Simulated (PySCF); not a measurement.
**Run report: Si2NH5Cl, property calculation**

Si2NH5Cl, multiplicity 2, computed with BP86/cc-pVDZ, UKS (PySCF 2.14.0).

The geometry comes from this level: GFN2-xTB.

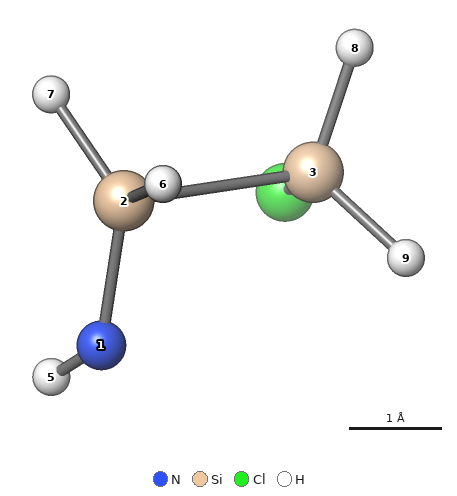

Figure 1. The input geometry (ball-and-stick view, seen at a tilt; atoms are numbered from 1 in the order of the input).

### The input (input.py)
```python
from pyscf import gto, dft

mol = gto.Mole()
mol.atom = '''
N     -1.237128     3.158148    -1.350474
Si     1.325133     1.482037    -0.879497
Si    -0.484904    -1.939577     1.513822
Cl    -2.848195    -3.901170    -0.698235
H     -2.343827     3.026472    -2.894399
H      2.933025     2.666630     1.029523
H      2.937428     0.176519    -2.735397
H      1.557342    -3.627008     2.286153
H     -1.838874    -1.042052     3.728524
'''
mol.spin = 1
mol.verbose = 3
mol.max_memory = 1860
mol.basis = 'cc-pvdz'
mol.unit = 'bohr'
mol.build()

calc0 = dft.UKS(mol, xc='bp86')
calc0.grids.level = 7
calc0.conv_tol = 1e-10
calc0.kernel()
if not calc0.converged:
    calc0 = calc0.newton().run(calc0.mo_coeff, calc0.mo_occ)

etot = calc0.e_tot
print('E = %.10f Eh' % etot)
dip = calc0.dip_moment()
pop, q = calc0.mulliken_pop()
quad = calc0.quad_moment()
```

Machine: 1 thread of Intel Xeon (Sapphire Rapids), 16 GiB of memory available, shared host.

Launch command:
```bash
OMP_NUM_THREADS=1 python input.py
```

### Output
```
WARN: HOMO -0.244875663715686 >= LUMO -0.244875663715686

converged SCF energy = -1097.01130799643  <S^2> = 0.75425158  2S+1 = 2.0042471
E = -1097.0113079964 Eh
Dipole moment(X, Y, Z, Debye):  0.65395, -0.24079, -0.36976
 ** Mulliken pop       alpha | beta **
pop of  0 N 1s        1.00530 | 1.00491
pop of  0 N 2s        0.40451 | 0.38915
pop of  0 N 3s        0.38548 | 0.37670
pop of  0 N 2px       0.42931 | 0.33925
pop of  0 N 2py       0.49778 | 0.22261
pop of  0 N 2pz       0.43777 | 0.36630
pop of  0 N 3px       0.22627 | 0.16455
pop of  0 N 3py       0.33615 | 0.16976
pop of  0 N 3pz       0.24988 | 0.20529
pop of  0 N 3dxy      0.00149 | 0.00167
pop of  0 N 3dyz      0.00114 | 0.00085
pop of  0 N 3dz^2     0.00167 | 0.00146
pop of  0 N 3dxz      0.00149 | 0.00166
pop of  0 N 3dx2-y2    0.00107 | 0.00119
pop of  1 Si 1s        1.00000 | 1.00000
pop of  1 Si 2s        1.01822 | 1.01826
pop of  1 Si 3s        0.38920 | 0.39622
pop of  1 Si 4s        0.17736 | 0.18525
pop of  1 Si 2px       1.00276 | 1.00279
pop of  1 Si 2py       1.00239 | 1.00240
pop of  1 Si 2pz       1.00196 | 1.00197
pop of  1 Si 3px       0.26058 | 0.27288
pop of  1 Si 3py       0.24723 | 0.25047
pop of  1 Si 3pz       0.25574 | 0.26087
pop of  1 Si 4px       0.09044 | 0.10015
pop of  1 Si 4py       0.10826 | 0.12693
pop of  1 Si 4pz       0.14690 | 0.15808
pop of  1 Si 3dxy      0.04370 | 0.04563
pop of  1 Si 3dyz      0.03507 | 0.01504
pop of  1 Si 3dz^2     0.01387 | 0.01406
pop of  1 Si 3dxz      0.04840 | 0.04987
pop of  1 Si 3dx2-y2    0.04383 | 0.00783
pop of  2 Si 1s        1.00000 | 1.00000
pop of  2 Si 2s        1.01664 | 1.01658
pop of  2 Si 3s        0.43036 | 0.40662
pop of  2 Si 4s        0.21152 | 0.20165
pop of  2 Si 2px       1.00206 | 1.00203
pop of  2 Si 2py       1.00209 | 1.00204
pop of  2 Si 2pz       1.00205 | 1.00201
pop of  2 Si 3px       0.25974 | 0.24603
pop of  2 Si 3py       0.28318 | 0.22174
pop of  2 Si 3pz       0.27177 | 0.23516
pop of  2 Si 4px       0.12311 | 0.10721
pop of  2 Si 4py       0.12756 | 0.11572
pop of  2 Si 4pz       0.12556 | 0.10848
pop of  2 Si 3dxy      0.03705 | 0.02989
pop of  2 Si 3dyz      0.02655 | 0.02652
pop of  2 Si 3dz^2     0.02540 | 0.02519
pop of  2 Si 3dxz      0.03200 | 0.02972
pop of  2 Si 3dx2-y2    0.01813 | 0.01861
pop of  3 Cl 1s        1.00000 | 1.00000
pop of  3 Cl 2s        1.01709 | 1.01709
pop of  3 Cl 3s        0.48169 | 0.48150
pop of  3 Cl 4s        0.46004 | 0.46016
pop of  3 Cl 2px       1.00084 | 1.00084
pop of  3 Cl 2py       1.00083 | 1.00082
pop of  3 Cl 2pz       1.00083 | 1.00083
pop of  3 Cl 3px       0.51450 | 0.51121
pop of  3 Cl 3py       0.52359 | 0.51807
pop of  3 Cl 3pz       0.51793 | 0.51481
pop of  3 Cl 4px       0.34534 | 0.34381
pop of  3 Cl 4py       0.36207 | 0.35889
pop of  3 Cl 4pz       0.35208 | 0.35076
pop of  3 Cl 3dxy      0.00299 | 0.00268
pop of  3 Cl 3dyz      0.00229 | 0.00228
pop of  3 Cl 3dz^2     0.00210 | 0.00185
pop of  3 Cl 3dxz      0.00290 | 0.00288
pop of  3 Cl 3dx2-y2    0.00172 | 0.00174
pop of  4 H 1s        0.35247 | 0.36917
pop of  4 H 2s        0.05437 | 0.06140
pop of  4 H 2px       0.01030 | 0.00932
pop of  4 H 2py       0.00832 | 0.00432
pop of  4 H 2pz       0.01236 | 0.01121
pop of  5 H 1s        0.37480 | 0.35347
pop of  5 H 2s        0.15858 | 0.14437
pop of  5 H 2px       0.00167 | 0.00177
pop of  5 H 2py       0.00130 | 0.00139
pop of  5 H 2pz       0.00261 | 0.00248
pop of  6 H 1s        0.36680 | 0.35809
pop of  6 H 2s        0.16431 | 0.16059
pop of  6 H 2px       0.00196 | 0.00204
pop of  6 H 2py       0.00169 | 0.00157
pop of  6 H 2pz       0.00225 | 0.00233
pop of  7 H 1s        0.37470 | 0.35466
pop of  7 H 2s        0.15051 | 0.13145
pop of  7 H 2px       0.00279 | 0.00251
pop of  7 H 2py       0.00217 | 0.00225
pop of  7 H 2pz       0.00095 | 0.00091
pop of  8 H 1s        0.36681 | 0.36563
pop of  8 H 2s        0.13328 | 0.13377
pop of  8 H 2px       0.00154 | 0.00156
pop of  8 H 2py       0.00131 | 0.00099
pop of  8 H 2pz       0.00332 | 0.00328
In total            29.00000 | 28.00000
 ** Mulliken atomic charges   ( Nelec_alpha | Nelec_beta ) **
charge of  0N =     -0.22466  (     3.97932      3.24534 )
charge of  1Si =      0.20539  (     6.88590      6.90870 )
charge of  2Si =      0.21003  (     6.99475      6.79521 )
charge of  3Cl =     -0.15905  (     8.58883      8.57021 )
charge of  4H =      0.10675  (     0.43783      0.45542 )
charge of  5H =     -0.04245  (     0.53896      0.50348 )
charge of  6H =     -0.06164  (     0.53702      0.52462 )
charge of  7H =     -0.02291  (     0.53113      0.49178 )
charge of  8H =     -0.01148  (     0.50625      0.50522 )
Traceless quadrupole moment (Debye*A):
```

### Results in brief

| quantity | value |
| --- | --- |
| outcome | converged |
| total energy | −1097.011308 hartree |
| basis functions | 93 |
| ⟨S²⟩ | 0.754 |
| dipole moment | 0.79 D |
| wall time | 58 s |
| peak memory | 0.52 GiB |
